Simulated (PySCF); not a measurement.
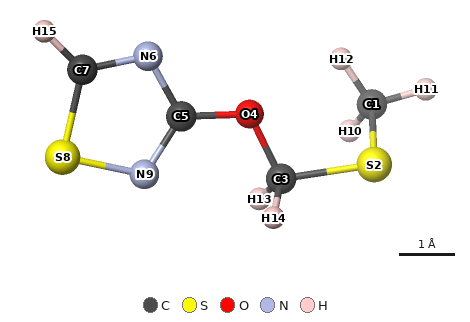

**Figure 1.** The input geometry (ball-and-stick view, seen at an oblique angle; atoms are numbered from 1 in the order of the input). Bond lengths as drawn: C–H 1.04 to 1.06 Å, C–N 1.25 to 1.31 Å, C–O 1.28 to 1.37 Å, C–S 1.67 to 1.76 Å and N–S 1.58 Å.

# C4H6N2OS2 (charge +2): NMR shielding calculation

- system: C4H6N2OS2, charge +2
- method: GIAO TPSS/6-31G* NMR shielding, non-relativistic, gas phase (PySCF 2.14.0)

The run did not end well. The geometry comes from this level: GFN2-xTB, altered.

**Input file**
```
{"job": {"kind": "nmr", "xc": "TPSS", "basis": "6-31G*", "pop": false, "scf": {"max_cycle": 72}}, "charge": 2, "multiplicity": 1}
C     -2.452367     0.822038    -1.345626
S     -1.965271    -0.848187    -1.615773
C     -0.790189    -0.983840    -0.328233
O      0.229742    -0.103652    -0.585038
C      1.209969    -0.134794     0.240628
N      2.223070     0.677776     0.042173
C      3.067188     0.495486     0.946014
S      2.595263    -0.680929     2.038367
N      1.243265    -0.912110     1.245629
H     -2.893444     0.908907    -0.392446
H     -3.152093     1.060612    -2.093775
H     -1.603424     1.439054    -1.428284
H     -1.244477    -0.761416     0.606602
H     -0.436140    -1.983784    -0.317689
H      3.964625     1.012590     1.015224
```

The first line tells a small driver script what to run in PySCF; the rest is the geometry in Å.

Machine: 1 CPU thread, shared host.

Command:
```bash
OMP_NUM_THREADS=1 python <driver script> task.json out
```

**Output**
```
final grid: 133752 points
cycle   1  E = -1136.1309826280  dE =  2.993e+00  |g| = 8.225e-01  |ddm| = 4.506e+00
cycle   2  E = -1134.7334965578  dE =  1.397e+00  |g| = 2.100e+00  |ddm| = 3.148e+00
cycle   3  E = -1135.9255521398  dE = -1.192e+00  |g| = 1.125e+00  |ddm| = 2.818e+00
cycle   4  E = -1136.0413398854  dE = -1.158e-01  |g| = 6.442e-01  |ddm| = 2.478e+00
cycle   5  E = -1136.0381807309  dE =  3.159e-03  |g| = 7.077e-01  |ddm| = 2.449e+00
cycle   6  E = -1136.1111813859  dE = -7.300e-02  |g| = 6.439e-01  |ddm| = 5.481e-01
cycle   7  E = -1135.6983771295  dE =  4.128e-01  |g| = 1.114e+00  |ddm| = 2.271e+00
cycle   8  E = -1136.3197354131  dE = -6.214e-01  |g| = 1.641e-01  |ddm| = 2.320e+00
cycle   9  E = -1135.8238998809  dE =  4.958e-01  |g| = 1.062e+00  |ddm| = 2.301e+00
cycle  10  E = -1136.1490198598  dE = -3.251e-01  |g| = 4.792e-01  |ddm| = 2.214e+00
[... 52 cycles left out ...]
cycle  63  E = -1136.1097662358  dE =  6.184e-02  |g| = 5.290e-01  |ddm| = 4.378e-01
cycle  64  E = -1136.1521515285  dE = -4.239e-02  |g| = 5.030e-01  |ddm| = 3.149e-01
cycle  65  E = -1136.1497117784  dE =  2.440e-03  |g| = 5.076e-01  |ddm| = 2.362e-01
cycle  66  E = -1135.9220041194  dE =  2.277e-01  |g| = 8.807e-01  |ddm| = 2.474e+00
cycle  67  E = -1136.0837866092  dE = -1.618e-01  |g| = 6.479e-01  |ddm| = 1.125e+00
cycle  68  E = -1135.6943247148  dE =  3.895e-01  |g| = 1.125e+00  |ddm| = 2.252e+00
cycle  69  E = -1136.1176559288  dE = -4.233e-01  |g| = 5.592e-01  |ddm| = 2.261e+00
cycle  70  E = -1136.1441986060  dE = -2.654e-02  |g| = 4.958e-01  |ddm| = 2.182e-01
cycle  71  E = -1136.0379066623  dE =  1.063e-01  |g| = 6.418e-01  |ddm| = 2.401e+00
cycle  72  E = -1136.0568802284  dE = -1.897e-02  |g| = 5.955e-01  |ddm| = 1.027e-01
SCF not converged, last energy = -1136.0568802284
```

**What the run reported**

- outcome: not converged
- total energy: −1136.056880 hartree
- HOMO: −16.78 eV
- LUMO: −15.82 eV
- wall time: 7.1 min
- peak memory: 0.49 GiB

Some settings of this run were drawn to be unusual or wrong. The run did not converge. At least one of its steps failed, so the values that rest on that step are not results.
